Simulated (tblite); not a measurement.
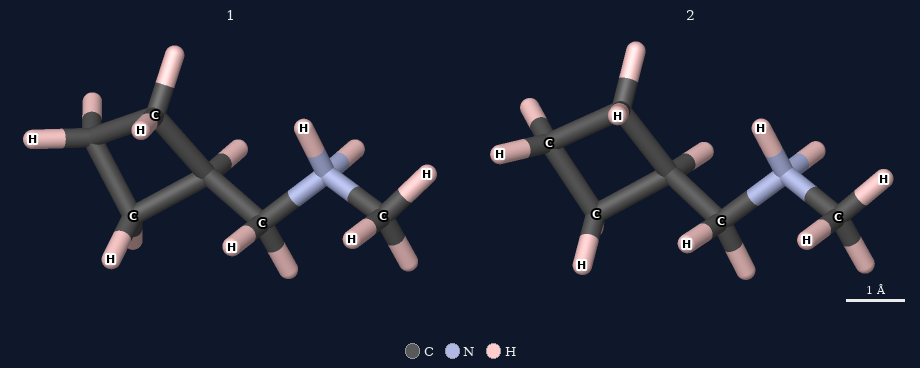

Two geometries of C6H14N (charge +1), drawn at one scale. One is the start of a relaxation, the other its converged end. Style: stick. Shown at a tilt.

The calculation used GFN2-xTB geometry optimisation, gas phase (tblite 0.8.0). 

Which geometry has the lower energy?

Structure 2 is the relaxed one. The atom that moves furthest after the best rigid fit is an H atom (0.52 Å). By element the largest moves are H 0.52 Å, C 0.21 Å, N 0.03 Å. Among the contacts that change: C–C 1.569 → 1.541 Å, C–N 1.501 → 1.476 Å, H–N 1.041 → 1.028 Å, C–C 1.550 → 1.539 Å. Among the angles between lasting bonds that change: N–C–H 107.2° → 110.5°, H–C–H 111.8° → 108.7°, C–C–C 86.5° → 89.5°. Over 67 geometry steps the energy falls by 16.3 kJ/mol. The run took 0.39 s on 1 thread of Arm Neoverse V1 (shared host).
